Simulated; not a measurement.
# GaH3OSi: what the fields show

Input

```
crystal:
  periodic: [false, false, false]
  atoms:
    - { symbol: O, position_ang: [1.007, -0.7829, 0.3415] }
    - { symbol: Si, position_ang: [0.0745, -0.2678, -1.066] }
    - { symbol: Ga, position_ang: [-0.1469, 0.3362, 1.4115] }
    - { symbol: H, position_ang: [1.5106, -1.62843, 0.234] }
    - { symbol: H, position_ang: [0.1762, 1.1855, -1.252] }
    - { symbol: H, position_ang: [0.1899, 0.1025, 1.43] }
magnetization:
  spin_polarized: true
basis:
  gaussian: { orbitals: def2-SVP }
hamiltonian:
  xc: r2scan
relax:
  f_tol: 0.02
  max_steps: 50
output:
  orbitals: {}
```

Run with:

```sh
dft run input.yaml --threads 2 --pin off --max-ram 3072MiB --backend cpu --events-out ev --progress --plain --runs-dir out
```

The fields are those of the run's last geometry, not of the input's.

These are results of an electronic-structure code, UKS r2SCAN/def2-SVP, not measurements.

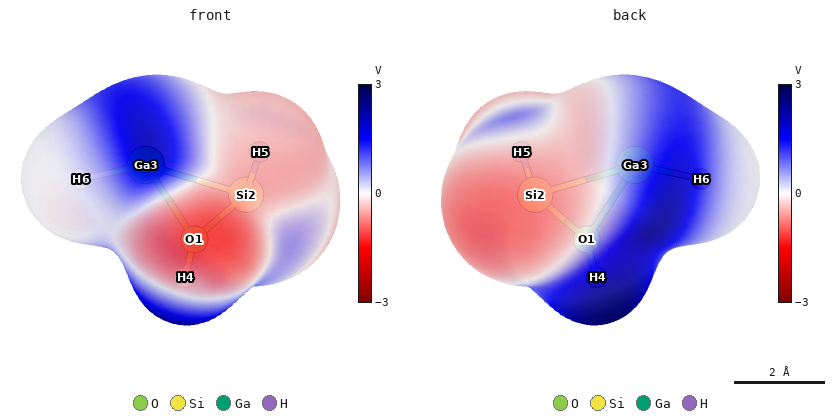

Figure 1. The molecular electrostatic potential painted on the density surface at 0.002 e/bohr³, seen from the front and from behind; the colour scale runs from red (negative) to blue (positive).

> Which sites attract a positive test charge, and which a negative one?

A positive charge is drawn to the negative regions and a negative charge to the positive ones. The most negative region (about −1.2 V) lies over O1, the most positive (about +2.7 V) over H4. O1 is a likely acceptor of a hydrogen bond.

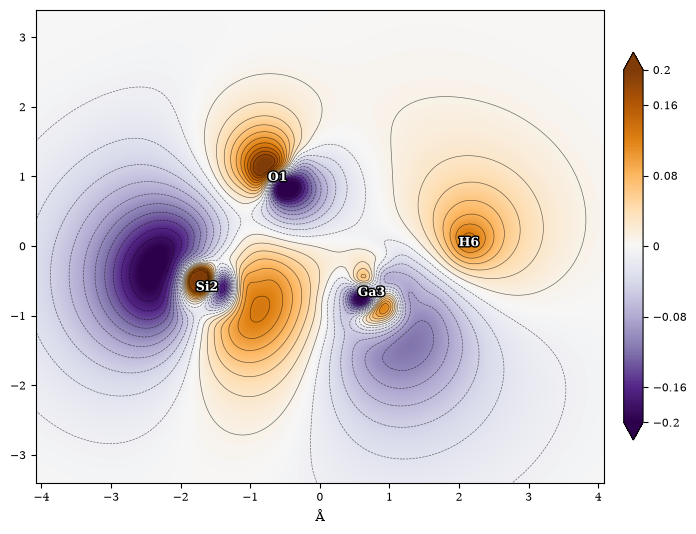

Figure 2. The LUMO on the plane of atoms Si2, O1 and Ga3 (values in Å⁻³ᐟ²; the overall sign is arbitrary).

> What is the character of this orbital?

By Hirshfeld shares it lies mainly on Ga3 (about 70 %) and Si2 (about 20 %). Its energy is −2.24 eV.

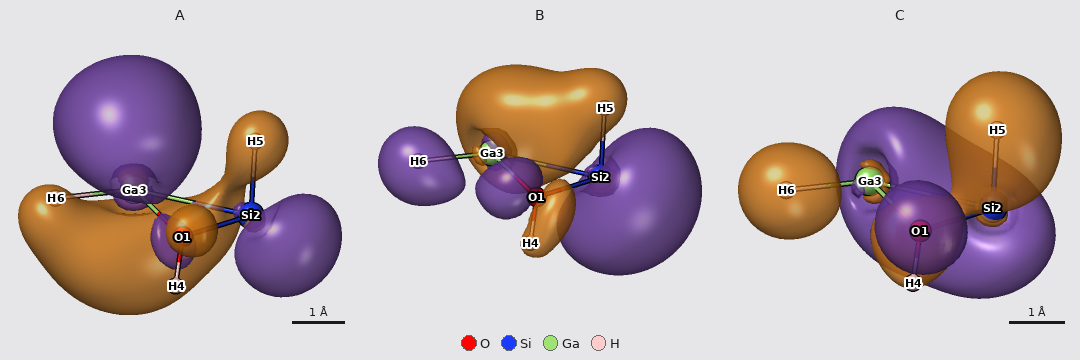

Figure 3. Three frontier orbitals at ±0.08 Å⁻³ᐟ² (orange and purple are the two phases), in no order.

> Order the three orbitals by energy and name them.

C is the HOMO−1 (−6.09 eV). Its weight (Hirshfeld) is mainly on Si2 (about 35 %), Ga3 (about 25 %), O1 (about 20 %), H5 (about 15 %) and H6 (about 5 %). B is the HOMO (−5.43 eV). It lies mainly on Si2 (about 60 %), Ga3 (about 25 %) and O1 (about 10 %). A is the LUMO (−2.24 eV). It lies mainly on Ga3 (about 70 %) and Si2 (about 20 %).

> What is the HOMO–LUMO gap?

3.19 eV between the orbital energies.

Run time: the r2SCAN/def2-SVP relaxation behind this (6 atoms in its input) took 2.4 min (wall time) on 2 threads of Arm Neoverse N1, with a peak memory of 0.22 GiB. The host was shared, so the time is rough. The program was a development build.
